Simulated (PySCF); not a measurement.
# C5H7F: core binding energies at several levels of theory

How much do the core binding energies of C5H7F (`F[C@H]1C=CCC1`) depend on the level of theory, and what does each level cost?

The runs use PySCF 2.14.0, with density-fitted response routines of our own; the level of theory stands in each step. All values are computed, except where a source is named. Atoms count from 0, in the outputs and in this text.

## (1) The molecule as given

13 atoms, charge 0, multiplicity 1; geometry from: GFN2-xTB. The atoms were then displaced at random by about 0.01 Å, so the start is not that level's minimum.

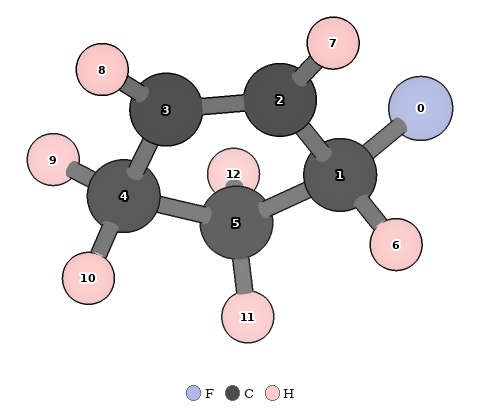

As it starts; fluorine light blue, carbon dark grey, hydrogen pink, atoms numbered.

## (2) Relaxing the molecule at PBE0-D3(BJ)/def2-SVP

Job settings and geometry (Å):

```
{"job": {"xc": "PBE0", "basis": "def2-SVP", "d3": "d3bj", "grid": 1, "shake": 0.01, "kind": "geom"}, "charge": 0, "multiplicity": 1}
F      1.416570    -1.839640    -0.570490
C      0.758870    -0.916610     0.264100
C      1.242330     0.483970     0.037450
C      0.299840     1.334180    -0.155450
C     -1.076770     0.659890    -0.107040
C     -0.741970    -0.828970    -0.046660
H      0.991740    -1.272750     1.281910
H      2.329820     0.712780     0.052140
H      0.358610     2.396630    -0.297570
H     -1.692640     0.924300    -0.948500
H     -1.621740     0.981440     0.808380
H     -1.328340    -1.367030     0.699090
H     -0.930490    -1.285070    -1.027680
```

Run with:

```
$ OMP_NUM_THREADS=1 python probes_run.py task.json out
```

This one command runs all jobs of the session in turn.

The program printed:

```text
step   0  E = -294.02028098  max force = 0.072937
step   1  E = -294.02471248  max force = 0.019616
step   2  E = -294.02615342  max force = 0.008399
step   3  E = -294.02642007  max force = 0.008162
step   4  E = -294.02669977  max force = 0.000551
step   5  E = -294.02670678  max force = 0.000234
optimisation converged
```

Wall time 27 s (1 thread of Arm Neoverse V2, shared host); peak memory 0.51 GiB.

Step by step:

```tsv
step	energy from step 0 (eV)	largest force component (eV/Å)
0	0.0000	3.7506
1	-0.1206	1.0087
2	-0.1598	0.4319
3	-0.1671	0.4197
4	-0.1747	0.0283
5	-0.1749	0.0120
```

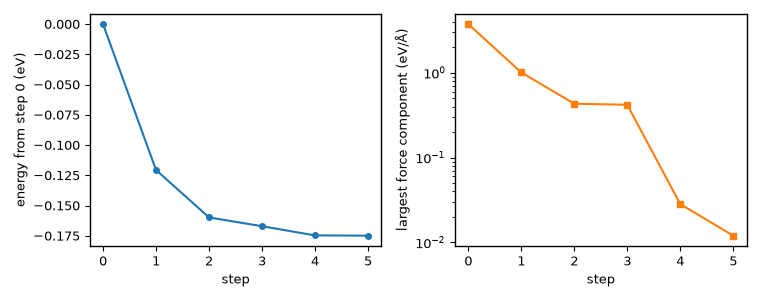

Energy and largest force along the relaxation.

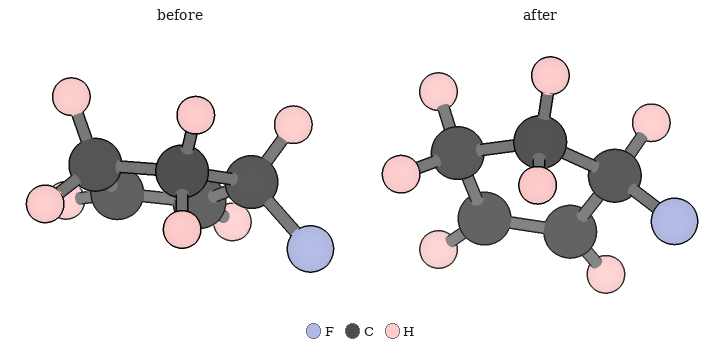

Before and after, at one scale.

Distances of close pairs at the start and the end, largest changes first:

```tsv
bond	before (Å)	after (Å)	change (Å)
C2–C3	1.284	1.336	+0.052
C3–C4	1.534	1.503	-0.031
C4–H9	1.076	1.102	+0.027
F0–C1	1.408	1.381	-0.027
C3–H8	1.074	1.093	+0.020
C2–H7	1.111	1.092	-0.019
C4–C5	1.527	1.537	+0.010
C5–H11	1.091	1.099	+0.008
```

The end geometry stands in the next job.

```tsv
at the end point	value
point group (found at 0.08 Å tolerance)	C1
rotational constants (GHz, main isotopes)	6.981, 3.258, 2.417
dipole moment (D)	2.01
```

## (3) X-ray photoelectron lines: SCAN, X2C

Job settings and geometry (Å):

```
{"job": {"kind": "xps"}, "charge": 0, "multiplicity": 1}
F      0.924373    -2.183676    -0.315221
C      0.681361    -0.969529     0.296185
C      1.251332     0.183299    -0.475675
C      0.366420     1.177495    -0.587267
C     -0.943661     0.844805     0.069014
C     -0.817495    -0.661014     0.349526
H      1.137885    -1.034809     1.302605
H      2.281685     0.190648    -0.837801
H      0.564220     2.140956    -1.064435
H     -1.812484     1.097180    -0.560757
H     -1.064816     1.425492     1.001460
H     -1.294740    -0.979701     1.286535
H     -1.273566    -1.236499    -0.471118
```

Method: delta-SCF UKS SCAN, pcX-2 on the ionised atom, pcseg-1 elsewhere, spin-free X2C.

The program printed:

```text
ground state, core basis on atom 0 (F), 150 functions
  cycle   1  E = -294.52496555  |g| = 6.37e-01
  cycle   2  E = -294.44067230  |g| = 9.91e-01
  cycle   3  E = -294.59985489  |g| = 1.14e-01
  cycle   4  E = -294.60196553  |g| = 4.70e-02
  cycle   5  E = -294.60244379  |g| = 7.06e-03
  cycle   6  E = -294.60245250  |g| = 2.96e-03
  cycle   7  E = -294.60245427  |g| = 1.78e-03
  cycle   8  E = -294.60245532  |g| = 5.26e-04
  cycle   9  E = -294.60245468  |g| = 8.96e-05
  E(ground) = -294.61080905 Eh
hole in F 1s of atom 0
  cycle   1  E = -268.27173177  |g| = 2.58e+00
  cycle   2  E = -267.68831007  |g| = 2.37e+00
  cycle   3  E = -268.90135756  |g| = 7.19e-01
  cycle   4  E = -269.05283335  |g| = 4.54e-01
  cycle   5  E = -269.15554620  |g| = 1.51e-01
  cycle   6  E = -269.16704711  |g| = 5.90e-02
  cycle   7  E = -269.16873346  |g| = 5.50e-03
  cycle   8  E = -269.16874360  |g| = 3.46e-03
  cycle   9  E = -269.16874899  |g| = 1.28e-03
  cycle  10  E = -269.16875049  |g| = 4.29e-04
  E(ion) = -269.18290734 Eh   <S^2> = 0.7574   hole on atom = 1.000   binding energy = 691.928 eV
ground state, core basis on atom 1 (C), 150 functions
  cycle   1  E = -294.56267785  |g| = 8.78e-02
  cycle   2  E = -294.56110476  |g| = 1.19e-01
  cycle   3  E = -294.56330630  |g| = 2.17e-02
  cycle   4  E = -294.56337894  |g| = 7.17e-03
  cycle   5  E = -294.56338958  |g| = 1.85e-03
  cycle   6  E = -294.56339067  |g| = 3.87e-04
  E(ground) = -294.56915990 Eh
hole in C 1s of atom 1
  cycle   1  E = -283.24168071  |g| = 1.51e+00
  cycle   2  E = -281.30265966  |g| = 2.46e+00
  cycle   3  E = -283.62165759  |g| = 6.20e-01
  cycle   4  E = -283.71369403  |g| = 4.69e-01
  cycle   5  E = -283.79645912  |g| = 1.03e-01
  cycle   6  E = -283.79928479  |g| = 5.33e-02
  cycle   7  E = -283.80068941  |g| = 1.61e-02
  cycle   8  E = -283.80080218  |g| = 8.05e-03
  cycle   9  E = -283.80083924  |g| = 2.00e-03
  cycle  10  E = -283.80084700  |g| = 1.11e-03
  cycle  11  E = -283.80084848  |g| = 7.19e-04
  cycle  12  E = -283.80085061  |g| = 5.20e-04
  cycle  13  E = -283.80085108  |g| = 3.70e-04
  E(ion) = -283.80670677 Eh   <S^2> = 0.7737   hole on atom = 1.000   binding energy = 292.861 eV
ground state, core basis on atom 2 (C), 150 functions
  cycle   1  E = -294.56007275  |g| = 5.95e-02
  cycle   2  E = -294.55983039  |g| = 3.80e-02
  cycle   3  E = -294.55975455  |g| = 4.09e-02
  cycle   4  E = -294.56017692  |g| = 6.60e-03
  cycle   5  E = -294.56018887  |g| = 7.80e-04
  cycle   6  E = -294.56019028  |g| = 3.71e-04
  E(ground) = -294.56694464 Eh
hole in C 1s of atom 2
  cycle   1  E = -283.31272531  |g| = 1.51e+00
  cycle   2  E = -282.35827650  |g| = 1.99e+00
  cycle   3  E = -283.79737067  |g| = 4.53e-01
  cycle   4  E = -283.86040133  |g| = 2.68e-01
  cycle   5  E = -283.88835493  |g| = 7.46e-02
  cycle   6  E = -283.89045114  |g| = 2.20e-02
  cycle   7  E = -283.89066721  |g| = 1.06e-02
  cycle   8  E = -283.89074325  |g| = 4.59e-03
  cycle   9  E = -283.89076248  |g| = 2.84e-03
  cycle  10  E = -283.89077746  |g| = 1.65e-03
  cycle  11  E = -283.89078099  |g| = 4.95e-04
  E(ion) = -283.89667126 Eh   <S^2> = 0.7926   hole on atom = 1.000   binding energy = 290.353 eV
ground state, core basis on atom 3 (C), 150 functions
  cycle   1  E = -294.55924576  |g| = 6.13e-02
  cycle   2  E = -294.55870327  |g| = 5.31e-02
  cycle   3  E = -294.55898410  |g| = 4.08e-02
  cycle   4  E = -294.55941770  |g| = 7.03e-03
  cycle   5  E = -294.55943059  |g| = 7.09e-04
  cycle   6  E = -294.55942862  |g| = 3.50e-04
  E(ground) = -294.56616820 Eh
hole in C 1s of atom 3
  cycle   1  E = -283.30177863  |g| = 1.51e+00
  cycle   2  E = -282.11902936  |g| = 2.10e+00
  cycle   3  E = -283.76621294  |g| = 5.20e-01
  cycle   4  E = -283.84614187  |g| = 3.21e-01
  cycle   5  E = -283.87635591  |g| = 1.06e-01
  cycle   6  E = -283.88032210  |g| = 3.16e-02
  cycle   7  E = -283.88082164  |g| = 1.09e-02
  cycle   8  E = -283.88092364  |g| = 7.87e-03
  cycle   9  E = -283.88097904  |g| = 3.53e-03
  cycle  10  E = -283.88102307  |g| = 2.41e-03
  cycle  11  E = -283.88103397  |g| = 1.04e-03
  cycle  12  E = -283.88103573  |g| = 5.41e-04
  cycle  13  E = -283.88103611  |g| = 1.73e-04
  E(ion) = -283.88695648 Eh   <S^2> = 0.8101   hole on atom = 1.000   binding energy = 290.596 eV
ground state, core basis on atom 4 (C), 150 functions
  cycle   1  E = -294.55800372  |g| = 5.96e-02
  cycle   2  E = -294.55771527  |g| = 3.97e-02
  cycle   3  E = -294.55769294  |g| = 4.00e-02
  cycle   4  E = -294.55811687  |g| = 7.81e-03
  cycle   5  E = -294.55813203  |g| = 4.78e-04
  E(ground) = -294.56429972 Eh
hole in C 1s of atom 4
  cycle   1  E = -283.30028821  |g| = 1.51e+00
  cycle   2  E = -282.49352994  |g| = 1.91e+00
  cycle   3  E = -283.77432206  |g| = 4.36e-01
  cycle   4  E = -283.79697781  |g| = 3.54e-01
  cycle   5  E = -283.86301915  |g| = 6.31e-02
  cycle   6  E = -283.86458753  |g| = 2.68e-02
  cycle   7  E = -283.86483299  |g| = 1.07e-02
  cycle   8  E = -283.86487884  |g| = 4.46e-03
  cycle   9  E = -283.86489473  |g| = 2.07e-03
  cycle  10  E = -283.86490539  |g| = 1.40e-03
  cycle  11  E = -283.86491439  |g| = 1.07e-03
  cycle  12  E = -283.86492382  |g| = 8.16e-04
  cycle  13  E = -283.86493209  |g| = 6.08e-04
  cycle  14  E = -283.86493411  |g| = 2.16e-04
  E(ion) = -283.87027545 Eh   <S^2> = 0.7744   hole on atom = 1.000   binding energy = 290.999 eV
ground state, core basis on atom 5 (C), 150 functions
  cycle   1  E = -294.55904398  |g| = 5.84e-02
  cycle   2  E = -294.55899945  |g| = 2.35e-02
  cycle   3  E = -294.55901057  |g| = 2.27e-02
  cycle   4  E = -294.55911971  |g| = 4.97e-03
  cycle   5  E = -294.55912638  |g| = 7.16e-04
  cycle   6  E = -294.55912642  |g| = 2.87e-04
  E(ground) = -294.56531494 Eh
hole in C 1s of atom 5
  cycle   1  E = -283.30890422  |g| = 1.51e+00
  cycle   2  E = -282.55781964  |g| = 1.89e+00
  cycle   3  E = -283.81714659  |g| = 3.78e-01
  cycle   4  E = -283.85323594  |g| = 2.41e-01
  cycle   5  E = -283.87083798  |g| = 5.70e-02
  cycle   6  E = -283.87188126  |g| = 1.28e-02
  cycle   7  E = -283.87193531  |g| = 9.12e-03
  cycle   8  E = -283.87197477  |g| = 4.36e-03
  cycle   9  E = -283.87198571  |g| = 1.62e-03
  cycle  10  E = -283.87198787  |g| = 5.77e-04
  cycle  11  E = -283.87198802  |g| = 2.13e-04
  E(ion) = -283.87719314 Eh   <S^2> = 0.7695   hole on atom = 1.000   binding energy = 290.839 eV
```

It took 42 s on 1 thread of Arm Neoverse V2, shared host; peak memory 0.53 GiB.

The holes in one table. −ε is the ground-state orbital energy:

```tsv
hole	stands for	environment	ΔSCF (eV)	−ε (eV)	⟨S²⟩
F1s on F0	F0	fluorine on an sp3 carbon	691.93	666.1	0.757
C1s on C1	C1	allylic sp3 CH bonded to F	292.86	275.7	0.774
C1s on C2	C2	alkene CH	290.35	273.7	0.793
C1s on C3	C3	alkene CH	290.60	274.0	0.810
C1s on C4	C4	allylic sp3 CH2	291.00	274.0	0.774
C1s on C5	C5	sp3 CH2 in a ring	290.84	273.8	0.769
```

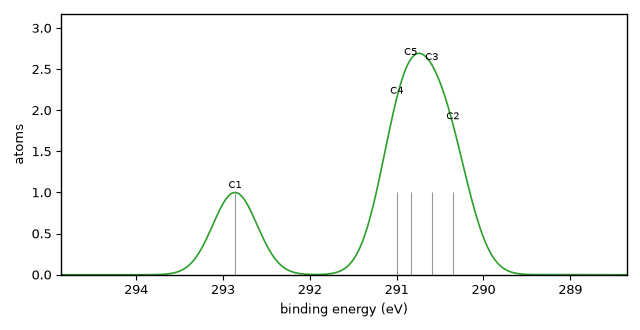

The C1s photoelectron lines, weighted by the number of atoms. Lines are broadened to a width of 0.60 eV (Gaussian).

## (4) Core holes by ΔSCF: B3LYP, X2C

Settings changed since step 3:

```diff
@@ -1,2 +1,2 @@
-{"job": {"kind": "xps"}, "charge": 0, "multiplicity": 1}
+{"job": {"kind": "xps", "xc": "B3LYP"}, "charge": 0, "multiplicity": 1}
 F      0.924373    -2.183676    -0.315221
```

Method: delta-SCF UKS B3LYP, pcX-2 on the ionised atom, pcseg-1 elsewhere, spin-free X2C.

The program printed:

```text
ground state, core basis on atom 0 (F), 150 functions
  cycle   1  E = -294.67905235  |g| = 5.69e-01
  cycle   2  E = -294.62875930  |g| = 8.37e-01
  cycle   3  E = -294.73724841  |g| = 7.73e-02
  cycle   4  E = -294.73818382  |g| = 3.58e-02
  cycle   5  E = -294.73847082  |g| = 4.61e-03
  cycle   6  E = -294.73847299  |g| = 2.54e-03
  cycle   7  E = -294.73847452  |g| = 4.66e-04
  E(ground) = -294.73838182 Eh
hole in F 1s of atom 0
  cycle   1  E = -268.41815065  |g| = 2.60e+00
  cycle   2  E = -268.14101943  |g| = 2.26e+00
  cycle   3  E = -269.19526189  |g| = 5.25e-01
  cycle   4  E = -269.25155170  |g| = 3.63e-01
  cycle   5  E = -269.31866912  |g| = 7.52e-02
  cycle   6  E = -269.32107807  |g| = 3.26e-02
  cycle   7  E = -269.32159699  |g| = 1.94e-03
  cycle   8  E = -269.32159902  |g| = 7.74e-04
  cycle   9  E = -269.32159948  |g| = 2.68e-04
  E(ion) = -269.32155426 Eh   <S^2> = 0.7551   hole on atom = 1.000   binding energy = 691.627 eV
ground state, core basis on atom 1 (C), 150 functions
  cycle   1  E = -294.69194101  |g| = 7.07e-02
  cycle   2  E = -294.69104632  |g| = 9.36e-02
  cycle   3  E = -294.69248890  |g| = 1.14e-02
  cycle   4  E = -294.69250556  |g| = 5.60e-03
  cycle   5  E = -294.69251179  |g| = 7.83e-04
  cycle   6  E = -294.69251227  |g| = 1.13e-04
  E(ground) = -294.69228186 Eh
hole in C 1s of atom 1
  cycle   1  E = -283.37427511  |g| = 1.52e+00
  cycle   2  E = -282.16299331  |g| = 2.19e+00
  cycle   3  E = -283.85468675  |g| = 3.90e-01
  cycle   4  E = -283.89644330  |g| = 2.48e-01
  cycle   5  E = -283.92462670  |g| = 7.43e-02
  cycle   6  E = -283.92677814  |g| = 2.04e-02
  cycle   7  E = -283.92699314  |g| = 4.13e-03
  cycle   8  E = -283.92700051  |g| = 3.10e-03
  cycle   9  E = -283.92700507  |g| = 7.88e-04
  cycle  10  E = -283.92700633  |g| = 2.21e-04
  E(ion) = -283.92668971 Eh   <S^2> = 0.7611   hole on atom = 1.000   binding energy = 292.947 eV
ground state, core basis on atom 2 (C), 150 functions
  cycle   1  E = -294.69035041  |g| = 4.62e-02
  cycle   2  E = -294.69026380  |g| = 3.08e-02
  cycle   3  E = -294.69038203  |g| = 1.90e-02
  cycle   4  E = -294.69045201  |g| = 4.75e-03
  cycle   5  E = -294.69045721  |g| = 6.05e-04
  cycle   6  E = -294.69045644  |g| = 1.86e-04
  E(ground) = -294.69013417 Eh
hole in C 1s of atom 2
  cycle   1  E = -283.44640764  |g| = 1.52e+00
  cycle   2  E = -282.70356389  |g| = 1.90e+00
  cycle   3  E = -283.95721464  |g| = 3.64e-01
  cycle   4  E = -283.99860627  |g| = 1.97e-01
  cycle   5  E = -284.01465884  |g| = 4.06e-02
  cycle   6  E = -284.01536276  |g| = 1.03e-02
  cycle   7  E = -284.01541923  |g| = 4.41e-03
  cycle   8  E = -284.01544094  |g| = 2.01e-03
  cycle   9  E = -284.01544853  |g| = 1.22e-03
  cycle  10  E = -284.01545192  |g| = 5.63e-04
  cycle  11  E = -284.01545180  |g| = 1.57e-04
  E(ion) = -284.01509390 Eh   <S^2> = 0.7707   hole on atom = 1.000   binding energy = 290.483 eV
ground state, core basis on atom 3 (C), 150 functions
  cycle   1  E = -294.68964381  |g| = 4.57e-02
  cycle   2  E = -294.68939041  |g| = 3.83e-02
  cycle   3  E = -294.68960045  |g| = 2.43e-02
  cycle   4  E = -294.68974938  |g| = 2.41e-03
  cycle   5  E = -294.68975142  |g| = 2.61e-04
  E(ground) = -294.68951612 Eh
hole in C 1s of atom 3
  cycle   1  E = -283.43663301  |g| = 1.52e+00
  cycle   2  E = -282.68260388  |g| = 1.90e+00
  cycle   3  E = -283.94144907  |g| = 3.78e-01
  cycle   4  E = -283.98624542  |g| = 2.02e-01
  cycle   5  E = -284.00485778  |g| = 3.83e-02
  cycle   6  E = -284.00561154  |g| = 1.02e-02
  cycle   7  E = -284.00567846  |g| = 4.45e-03
  cycle   8  E = -284.00570810  |g| = 2.41e-03
  cycle   9  E = -284.00572178  |g| = 1.79e-03
  cycle  10  E = -284.00572724  |g| = 6.36e-04
  cycle  11  E = -284.00572732  |g| = 1.89e-04
  E(ion) = -284.00556533 Eh   <S^2> = 0.7754   hole on atom = 1.000   binding energy = 290.725 eV
ground state, core basis on atom 4 (C), 150 functions
  cycle   1  E = -294.68798774  |g| = 4.27e-02
  cycle   2  E = -294.68796744  |g| = 1.74e-02
  cycle   3  E = -294.68799296  |g| = 1.39e-02
  cycle   4  E = -294.68803811  |g| = 1.06e-03
  cycle   5  E = -294.68803866  |g| = 2.86e-04
  E(ground) = -294.68771930 Eh
hole in C 1s of atom 4
  cycle   1  E = -283.43465572  |g| = 1.52e+00
  cycle   2  E = -282.82774596  |g| = 1.80e+00
  cycle   3  E = -283.94259249  |g| = 3.27e-01
  cycle   4  E = -283.96496313  |g| = 2.25e-01
  cycle   5  E = -283.99030415  |g| = 3.68e-02
  cycle   6  E = -283.99089338  |g| = 1.17e-02
  cycle   7  E = -283.99094412  |g| = 3.18e-03
  cycle   8  E = -283.99094899  |g| = 1.52e-03
  cycle   9  E = -283.99095075  |g| = 5.98e-04
  cycle  10  E = -283.99095096  |g| = 1.44e-04
  E(ion) = -283.99074035 Eh   <S^2> = 0.7600   hole on atom = 1.000   binding energy = 291.080 eV
ground state, core basis on atom 5 (C), 150 functions
  cycle   1  E = -294.68894545  |g| = 4.32e-02
  cycle   2  E = -294.68890786  |g| = 2.10e-02
  cycle   3  E = -294.68893531  |g| = 1.77e-02
  cycle   4  E = -294.68900272  |g| = 3.93e-03
  cycle   5  E = -294.68900785  |g| = 3.55e-04
  E(ground) = -294.68864090 Eh
hole in C 1s of atom 5
  cycle   1  E = -283.44289187  |g| = 1.52e+00
  cycle   2  E = -282.86609798  |g| = 1.80e+00
  cycle   3  E = -283.96359260  |g| = 2.97e-01
  cycle   4  E = -283.99056584  |g| = 1.52e-01
  cycle   5  E = -283.99758978  |g| = 3.33e-02
  cycle   6  E = -283.99798484  |g| = 6.73e-03
  cycle   7  E = -283.99800667  |g| = 2.90e-03
  cycle   8  E = -283.99801122  |g| = 1.71e-03
  cycle   9  E = -283.99801240  |g| = 6.73e-04
  cycle  10  E = -283.99801224  |g| = 1.14e-04
  E(ion) = -283.99760277 Eh   <S^2> = 0.7601   hole on atom = 1.000   binding energy = 290.918 eV
```

Run time: 41 s. Hardware: 1 thread of Arm Neoverse V2, shared host; peak memory 0.61 GiB.

The holes in one table. −ε is the ground-state orbital energy:

```tsv
hole	stands for	environment	ΔSCF (eV)	−ε (eV)	⟨S²⟩
F1s on F0	F0	fluorine on an sp3 carbon	691.63	671.5	0.755
C1s on C1	C1	allylic sp3 CH bonded to F	292.95	279.1	0.761
C1s on C2	C2	alkene CH	290.48	277.0	0.771
C1s on C3	C3	alkene CH	290.73	277.3	0.775
C1s on C4	C4	allylic sp3 CH2	291.08	277.3	0.760
C1s on C5	C5	sp3 CH2 in a ring	290.92	277.1	0.760
```

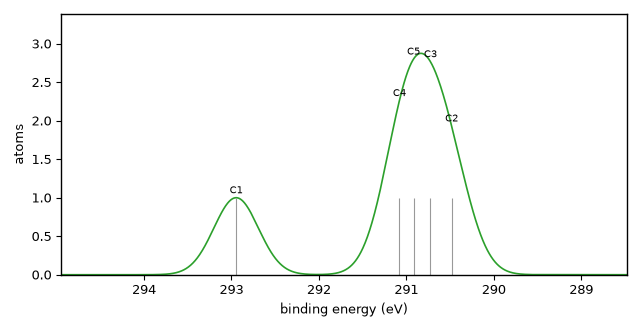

The C1s photoelectron lines, weighted by the number of atoms. Lines are broadened to a width of 0.60 eV (Gaussian).

[end of part 1 of 4]
